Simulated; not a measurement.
# CdSe: stress in a strained cell

CdSe is deformed so: x and y strained by +1.5 %, z held. What stress and forces result, by LAPW, PAW and all-electron datasets made for the crystal?

Computed with an electronic-structure code (DFT PBE, scalar-relativistic, unless a step's input says otherwise).

1 further run of the same task is left out (set aside as unsound or not needed).

## 1. The structure to begin with

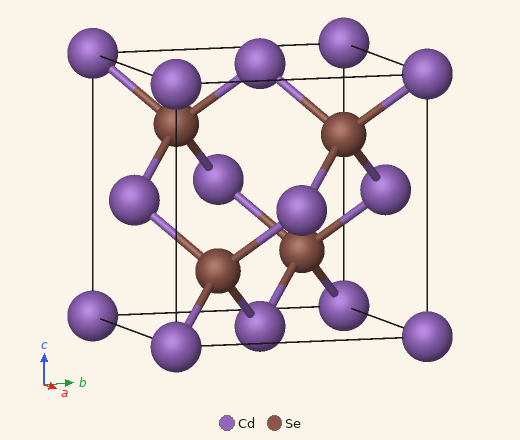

Start, viewed slightly off an axis; cadmium purple, selenium brown. Atoms on the faces are drawn again on the opposite ones. The cell drawn here is the conventional one.

Structure file:

```
Cd Se
1.0
     0.00000    3.09805    3.09805
     3.09805    0.00000    3.09805
     3.09805    3.09805    0.00000
Cd Se
1 1
Direct
  0.00000 0.00000 0.00000
  0.25000 0.25000 0.25000
```

Atoms are numbered in the order of the input: Cd1, Se2.

## 2. The deformed structure

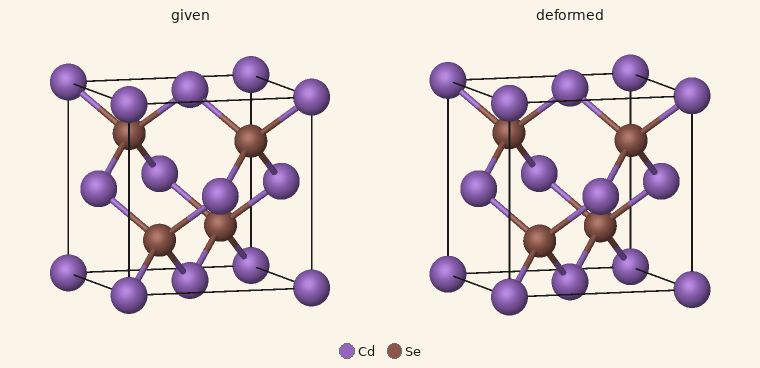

Given and deformed, at one scale.

Space group F-43m before, I-4m2 after.

## 3. Full-potential LAPW

The input, input.yaml:

```yaml
crystal:
  lattice:
    - [0.0, 3.1445215125, 3.0980507512]
    - [3.1445215125, 0.0, 3.0980507512]
    - [3.1445215125, 3.1445215125, 0.0]
  atoms:
    - { symbol: Cd, position: [0.0, 0.0, 0.0] }
    - { symbol: Se, position: [0.25, 0.25, 0.25] }
kpoints:
  mp_grid: { grid: [10, 10, 10] }
scf:
  occupations: { method: fermi_dirac, width: 0.08 }
hamiltonian:
  xc: pbe
  pseudopotentials: { kind: all_electron, lapw: { basis_error: 0.00025 } }
output:
  forces: true
  stress: true
  eigenvalues: true
```

The log of the run (excerpt; [...] marks lines left out):

```text
LAPW: plane waves up to 8.811 Å⁻¹, error target 2.5e-4 eV per atom; small_component_spin mean_spin; Se in spheres of 1.305 Å, 24 of its electrons in bands, Dirac shells []; Cd in spheres of 1.405 Å, 20 of its electrons in bands, Dirac shells []
[...]
Pseudopotentials: kind: all_electron
Pseudopotential: Cd, LAPW, valence charge 20, Koelling and Harmon's equation, gaussian nucleus
Pseudopotential: Se, LAPW, valence charge 24, Koelling and Harmon's equation, gaussian nucleus
Functional definition: PBE
[...]
Crystal: 2 atoms, lattice volume = 61.267 Å³
Basis set: ecut = 295.78085261597323 eV, 725 PW (Γ), exchange–correlation at level 2
Bands: 27, of which v1, the nominal top of the filled ones, is band 22 counted from 1 (21 counted from 0)
Symmetry: 8 space group operations
Space group: I-4m2 (ITA 119), of the structure as read, at distance tolerance 3.9e-5 Å
k-points: 102 of 1000 (time reversal used)
[...]
SCF iter   1: F=—  HF=-218362.757491 eV  |F-HF|=—  |Δ(HF+E_count)|=         —  Δρ=2.78e-2  dr2=1.07e0  ethr=2.43e-3  ⟨swp⟩=2.0  Hψ=17449  notcnv=0
[...]
the basis was enlarged: its passes take 259.6 KiB over the memory plan, 1 of 1 planned eigensolver slots
[...]
SCF iter   7: F=-218362.364694 eV  HF=-218362.364693 eV  |F-HF|=1.26e-7  |Δ(HF+E_count)|=   2.49e-6  Δρ=8.82e-6  dr2=3.66e-8  ethr=2.40e-9  ⟨swp⟩=3.0  Hψ=8528  notcnv=0
[...]
SCF converged after 7 iterations
Free energy (F): -218362.364694 eV
[...]
E sigma→0 (E₀):  -218362.364520 eV
Entropy (-TS):   -0.000348 eV (-0.174 meV/atom)
Fermi energy:    7.282613 eV
[...]
--- Forces (eV/Å), atoms counted from 1 ---
  atom   1  Cd    -0.00000000    -0.00000000     0.00000000
  atom   2  Se     0.00000000     0.00000000     0.00000000
[...]
--- Stress (GPa, compression-positive) ---
       -1.326274       0.000000       0.000000
        0.000000      -1.326274       0.000000
        0.000000       0.000000      -1.056330
  P = ⅓ Tr σ = -1.2363 GPa (-12.363 kbar)
--- Band table (eV; the first three rows and the last of 102) ---
[...]
```

It took 73 s on 1 thread, shared host.

Read from it: pressure -1.24 GPa; gap on the k mesh 0.41 eV.

## 4. PAW with frozen cores

input.yaml, as its differences from that of step 3:

```diff
@@ -14,3 +14,3 @@
   xc: pbe
-  pseudopotentials: { kind: all_electron, lapw: { basis_error: 0.00025 } }
+  pseudopotentials: { kind: paw }
 output:
@@ -19 +19,2 @@
   eigenvalues: true
+  efg: { contact_densities: true }
```

The log of the run (excerpt; [...] marks lines left out):

```text
Cd: output.efg is read without spin–orbit coupling, which moves field gradients at and beside such atoms by some per cent and up to a factor of two; PAW files take it under magnetization.noncollinear and magnetization.spin_orbit
[...]
Pseudopotentials: kind: paw
Pseudopotential: Cd, paw, valence charge 20, recommended cutoff 420 eV (normal)
Pseudopotential: Se, paw, valence charge 16, recommended cutoff 420 eV (normal)
[... 1 set-up line as earlier in the session ...]
[...]
Crystal: 2 atoms, lattice volume = 61.267 Å³
Basis set: ecut = 420 eV, 1235 PW (Γ), exchange–correlation on 60×60×60 points (8 copies of the dense FFT grid, shifted against one another)
Bands: 22, of which v1, the nominal top of the filled ones, is band 18 counted from 1 (17 counted from 0)
[... 2 set-up lines as earlier in the session ...]
[...]
Free energy (F): -13724.789152 eV
[...]
E sigma→0 (E₀):  -13724.788978 eV
Entropy (-TS):   -0.000348 eV (-0.174 meV/atom)
Fermi energy:    6.645939 eV
[...]
--- Forces (eV/Å), atoms counted from 1 ---
  atom   1  Cd     0.00000000     0.00000000     0.00000000
  atom   2  Se    -0.00000000     0.00000000     0.00000000
[...]
--- Stress (GPa, compression-positive) ---
       -1.337230      -0.000000       0.000000
        0.000000      -1.337230       0.000000
        0.000000       0.000000      -1.066646
  P = ⅓ Tr σ = -1.2470 GPa (-12.470 kbar)
--- PAW observables at the nuclei: V_zz in 10²¹ V/m², potentials from the cell's mean, atoms counted from 1 ---
  atom   1  Cd V_zz =    +0.425256   η = 0.0000   by run symmetry: allowed
            electrostatic potential = -7703.095971 V   contact ρ = 1035908.372351 e/Å³
  atom   2  Se V_zz =    -0.576752   η = 0.0000   by run symmetry: allowed
            electrostatic potential = -4708.766699 V   contact ρ = 262878.906177 e/Å³
--- Band table (eV; the first three rows and the last of 102) ---
[... band rows left out ...]
[...]
```

It took 13 s on 1 thread, shared host.

This run gives: pressure -1.25 GPa; gap on the k mesh 0.41 eV; Vzz Cd1 0.43 (η = 0.00), Se2 -0.58 (η = 0.00) (10²¹ V/m²).

## 5. Datasets made for this crystal

input.yaml, as its differences from that of step 4:

```diff
@@ -14,3 +14,3 @@
   xc: pbe
-  pseudopotentials: { kind: paw }
+  pseudopotentials: { kind: all_electron, datasets: crystal }
 output:
```

The log of the run (excerpt; [...] marks lines left out):

```text
[...]
Cd: output.efg is read without spin–orbit coupling, which moves field gradients at and beside such atoms by some per cent and up to a factor of two; PAW files take it under magnetization.noncollinear and magnetization.spin_orbit
[...]
[... 1 set-up line as earlier in the session ...]
Pseudopotential: Cd, paw, valence charge 20, recommended cutoff 240 eV (normal), Koelling and Harmon's equation, gaussian nucleus
Pseudopotential: Se, paw, valence charge 6, recommended cutoff 240 eV (normal), Koelling and Harmon's equation, gaussian nucleus
[... 1 set-up line as earlier in the session ...]
[...]
Crystal: 2 atoms, lattice volume = 61.267 Å³
Basis set: ecut = 240 eV, 531 PW (Γ), exchange–correlation on 48×48×48 points (8 copies of the dense FFT grid, shifted against one another)
Bands: 13, of which v1, the nominal top of the filled ones, is band 9 counted from 1 (8 counted from 0)
[... 1 set-up line as earlier in the session ...]
[...]
  atom   1  Cd     0.00000000    -0.00000000     0.00000000
  atom   2  Se    -0.00000000     0.00000000     0.00000000
[...]
--- Stress (GPa, compression-positive) ---
       -1.326234      -0.000000      -0.000000
        0.000000      -1.326234       0.000000
        0.000000       0.000000      -1.056441
  P = ⅓ Tr σ = -1.2363 GPa (-12.363 kbar)
  It holds what live shells' own plane waves past their cutoff add
--- PAW observables at the nuclei: V_zz in 10²¹ V/m², potentials from the cell's mean, atoms counted from 1 ---
  atom   1  Cd V_zz =    +0.432257   η = 0.0000   by run symmetry: allowed
            electrostatic potential = -7703.010181 V   contact ρ = 1035888.814994 e/Å³
  atom   2  Se V_zz =    -0.581028   η = 0.0000   by run symmetry: allowed
            electrostatic potential = -4708.739945 V   contact ρ = 262949.338512 e/Å³
--- Band table (eV; the first three rows and the last of 102) ---
  k-point 0: bands = ["-5.2098", "-0.7428", "-0.7428", "-0.7374", "-0.4527", "-0.4500", "6.9259", "6.9259", "6.9680", "7.3733", "12.8670"]
[...]
```

Wall time 20 s (1 thread, shared host).

This run gives: pressure -1.24 GPa; gap on the k mesh 0.41 eV; Vzz Cd1 0.43 (η = 0.00), Se2 -0.58 (η = 0.00) (10²¹ V/m²).

## 6. Side by side

Stress (GPa, compression positive):

```
          method     xx     yy     zz    yz    xz    xy
            LAPW  -1.33  -1.33  -1.06  0.00  0.00  0.00
             PAW  -1.34  -1.34  -1.07  0.00  0.00  0.00
crystal datasets  -1.33  -1.33  -1.06  0.00  0.00  0.00
```

| method | pressure (GPa) | gap on the k mesh (eV) | Vzz Cd1 (10²¹ V/m²) | Vzz Se2 (10²¹ V/m²) | SCF cycles, all passes | time |
| --- | --- | --- | --- | --- | --- | --- |
| LAPW | -1.24 | 0.41 | – | – | 7 | 73 s |
| PAW | -1.25 | 0.41 | 0.43 | -0.58 | 6 | 13 s |
| crystal datasets | -1.24 | 0.41 | 0.43 | -0.58 | 8 | 20 s |

## 7. Outcome

| quantity | value |
| --- | --- |
| pressure | LAPW -1.24, PAW -1.25, crystal datasets -1.24 GPa |
| largest shear or deviatoric stress (LAPW) | 0.18 GPa |

In words: The largest part of the stress beyond the pressure is 0.18 GPa in size, in the zz component; the atoms are carried along and not relaxed. No run of the undeformed cell stands beside it, so the pressure holds what the given cell had before the change. PAW: stress within 0.01 GPa of LAPW. Crystal datasets: stress within 0.01 GPa of LAPW.
